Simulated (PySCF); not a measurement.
## C4H8O2: one change and its effect

System: C4H8O2, SMILES C1COCCO1.
Method of run 1: GIAO PBE0/pcSseg-2 NMR shielding, non-relativistic, gas phase (PySCF 2.14.0).

The geometry comes from this level: PBE0-D3(BJ)/def2-SVP. Text and figures count atoms from 1; the logs count them from 0 in places.

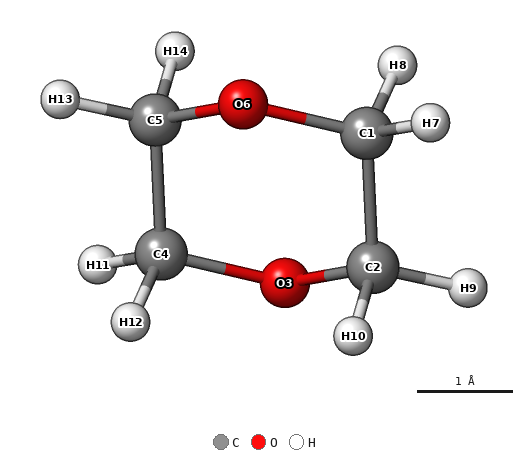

Fig. 1: The structure as given in the input (ball-and-stick view, seen at a tilt; atoms are numbered from 1 in the order of the input). Bond lengths as drawn: C–C 1.52 Å, C–H 1.10 to 1.11 Å and C–O 1.41 Å.

**Input file, run 1**
```
{"job": {"kind": "nmr", "xc": "PBE0", "basis": "pcSseg-2", "pop": false}, "charge": 0, "multiplicity": 1}
C     -1.247497    -0.529375     0.282254
C     -1.031334     0.913254    -0.134373
O      0.112741     1.031267    -0.941694
C      1.247566     0.529363    -0.282261
C      1.031403    -0.913265     0.134369
O     -0.112675    -1.031278     0.941688
H     -2.098063    -0.616053     0.975458
H     -1.469086    -1.139268    -0.618238
H     -1.887027     1.287450    -0.716866
H     -0.926723     1.542706     0.773789
H      2.098132     0.616046    -0.975463
H      1.469157     1.139266     0.618224
H      1.887095    -1.287466     0.716860
H      0.926791    -1.542727    -0.773786
```

The first line tells a small driver script what to run in PySCF; the rest is the geometry in Å.

Hardware: 4 threads of Arm Neoverse V2, 24 GiB of memory available, shared host.

**Output (run 1)**
```
coarse grid: 11480 points
cycle   1  E = -307.3416949433  dE =  8.578e-01  |g| = 7.172e-01  |ddm| = 2.393e+00
cycle   2  E = -307.2145788197  dE =  1.271e-01  |g| = 1.107e+00  |ddm| = 1.262e+00
cycle   3  E = -307.4325853903  dE = -2.180e-01  |g| = 8.110e-02  |ddm| = 8.677e-01
cycle   4  E = -307.4336747370  dE = -1.089e-03  |g| = 1.768e-02  |ddm| = 4.548e-02
cycle   5  E = -307.4337347161  dE = -5.998e-05  |g| = 8.727e-03  |ddm| = 1.846e-02
cycle   6  E = -307.4337514477  dE = -1.673e-05  |g| = 1.017e-03  |ddm| = 8.336e-03
cycle   7  E = -307.4337516891  dE = -2.414e-07  |g| = 7.848e-05  |ddm| = 1.031e-03
final grid: 110224 points
cycle   8  E = -307.4314106448  dE = -9.433e-05  |g| = 1.262e-02  |ddm| = 4.424e-02
cycle   9  E = -307.4313759246  dE =  3.472e-05  |g| = 1.903e-02  |ddm| = 1.424e-02
cycle  10  E = -307.4314392709  dE = -6.335e-05  |g| = 1.215e-03  |ddm| = 8.720e-03
cycle  11  E = -307.4314395772  dE = -3.063e-07  |g| = 3.342e-04  |ddm| = 1.268e-03
cycle  12  E = -307.4314396007  dE = -2.354e-08  |g| = 5.727e-05  |ddm| = 3.483e-04
cycle  13  E = -307.4314396013  dE = -5.812e-10  |g| = 6.014e-06  |ddm| = 5.283e-05
converged SCF energy = -307.4314396013

GIAO shielding tensors (ppm)
atom      isotropic    diamagn.    paramagn.     s11        s22        s33       span
  0 C      113.083     242.364    -129.280     90.880    103.501    144.869     53.989
  1 C      113.085     242.355    -129.270     90.888    103.496    144.872     53.983
  2 O      291.077     385.826     -94.750    241.859    293.827    337.544     95.685
  3 C      113.083     242.363    -129.280     90.880    103.501    144.870     53.990
  4 C      113.086     242.355    -129.269     90.888    103.496    144.872     53.984
  5 O      291.077     385.826     -94.750    241.859    293.827    337.544     95.685
  6 H       27.766      28.680      -0.914     24.309     26.425     32.564      8.255
  7 H       27.711      30.202      -2.490     23.328     27.075     32.731      9.403
  8 H       27.766      28.679      -0.913     24.308     26.425     32.565      8.257
  9 H       27.712      30.200      -2.489     23.327     27.076     32.732      9.405
 10 H       27.766      28.680      -0.914     24.309     26.425     32.564      8.255
 11 H       27.711      30.201      -2.490     23.328     27.075     32.731      9.403
 12 H       27.766      28.679      -0.913     24.308     26.425     32.565      8.257
 13 H       27.712      30.200      -2.489     23.327     27.076     32.732      9.405
```

The input of run 2 differs as follows (lines with − go, lines with + come):
```diff
-"xc": "PBE0"
+"xc": "HF"
```

Predict how the results change.

The total energies belong to different methods, so their difference says nothing on which is more stable or more accurate. The HOMO goes from −6.96 to −10.75 eV. The LUMO goes from 0.82 to 2.86 eV. Of all shieldings, the largest change is that of O3 and O6, by +31.6 ppm. The method changes from PBE0 to HF. The SCF takes 10 iterations against 13. On the same kind of shared host run 2 took about 0.54 times as long.

**Output (run 2)**
```
final grid: 110224 points
cycle   1  E = -305.8039874773  dE =  1.413e+00  |g| = 7.523e-01  |ddm| = 2.412e+00
cycle   2  E = -305.9002115337  dE = -9.622e-02  |g| = 4.398e-01  |ddm| = 6.407e-01
cycle   3  E = -305.9339885692  dE = -3.378e-02  |g| = 7.713e-02  |ddm| = 2.238e-01
cycle   4  E = -305.9355960376  dE = -1.607e-03  |g| = 1.650e-02  |ddm| = 7.791e-02
cycle   5  E = -305.9356778103  dE = -8.177e-05  |g| = 4.809e-03  |ddm| = 2.099e-02
cycle   6  E = -305.9356851072  dE = -7.297e-06  |g| = 1.113e-03  |ddm| = 5.032e-03
cycle   7  E = -305.9356858374  dE = -7.302e-07  |g| = 2.864e-04  |ddm| = 2.233e-03
cycle   8  E = -305.9356858891  dE = -5.174e-08  |g| = 5.774e-05  |ddm| = 5.526e-04
cycle   9  E = -305.9356858912  dE = -2.064e-09  |g| = 1.124e-05  |ddm| = 1.068e-04
cycle  10  E = -305.9356858913  dE = -8.197e-11  |g| = 2.519e-06  |ddm| = 2.953e-05
converged SCF energy = -305.9356858913

GIAO shielding tensors (ppm)
atom      isotropic    diamagn.    paramagn.     s11        s22        s33       span
  0 C      127.473     238.521    -111.048    110.344    117.147    154.927     44.583
  1 C      127.474     238.515    -111.041    110.350    117.144    154.927     44.577
  2 O      322.642     385.652     -63.010    285.587    324.885    357.455     71.868
  3 C      127.473     238.521    -111.048    110.343    117.147    154.928     44.584
  4 C      127.474     238.515    -111.041    110.351    117.144    154.928     44.577
  5 O      322.642     385.652     -63.010    285.587    324.885    357.455     71.868
  6 H       28.472      28.467       0.005     24.550     26.881     33.985      9.435
  7 H       28.397      30.444      -2.048     24.197     27.402     33.591      9.393
  8 H       28.472      28.466       0.006     24.549     26.882     33.986      9.437
  9 H       28.397      30.445      -2.047     24.196     27.404     33.592      9.395
 10 H       28.472      28.467       0.005     24.550     26.881     33.985      9.435
 11 H       28.397      30.444      -2.048     24.197     27.402     33.591      9.393
 12 H       28.472      28.466       0.006     24.549     26.882     33.986      9.437
 13 H       28.397      30.444      -2.047     24.196     27.403     33.592      9.395
```

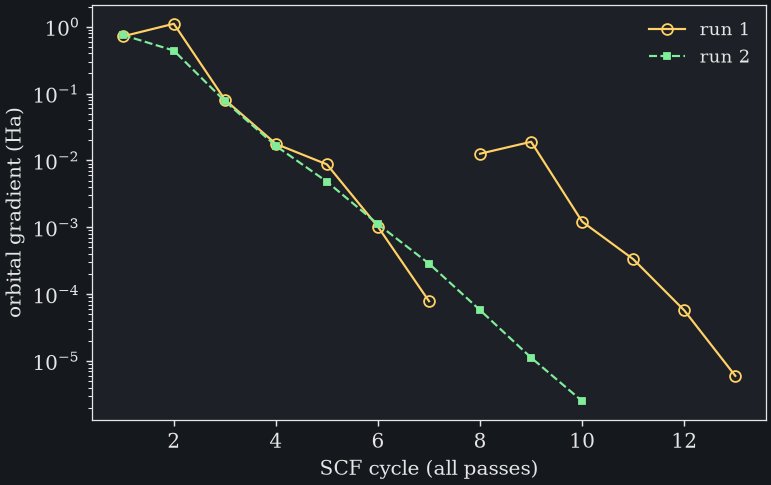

Fig. 2: Convergence of the two runs: orbital gradient against the SCF cycle. A break in a curve parts two SCF passes (coarse and final grid). Run 1 takes 13 cycles in all, and run 2 takes 10.

**The two runs side by side**

| quantity | run 1 | run 2 |
| --- | --- | --- |
| outcome | converged | converged |
| total energy (hartree) | −307.431440 | −305.935686 |
| HOMO (eV) | −6.96 | −10.75 |
| LUMO (eV) | 0.82 | 2.86 |
| dipole moment (D) | 0.00 | 0.00 |
| shielding of C1 (ppm) | 113.1 | 127.5 |
| shielding of C2 (ppm) | 113.1 | 127.5 |
| shielding of O3 (ppm) | 291.1 | 322.6 |
| shielding of C4 (ppm) | 113.1 | 127.5 |
| shielding of C5 (ppm) | 113.1 | 127.5 |
| shielding of O6 (ppm) | 291.1 | 322.6 |
| shielding of H9 (ppm) | 27.8 | 28.5 |
| SCF iterations | 13 | 10 |
| basis functions | 328 | 328 |
| wall time (shared host) | 38 s | 20 s |
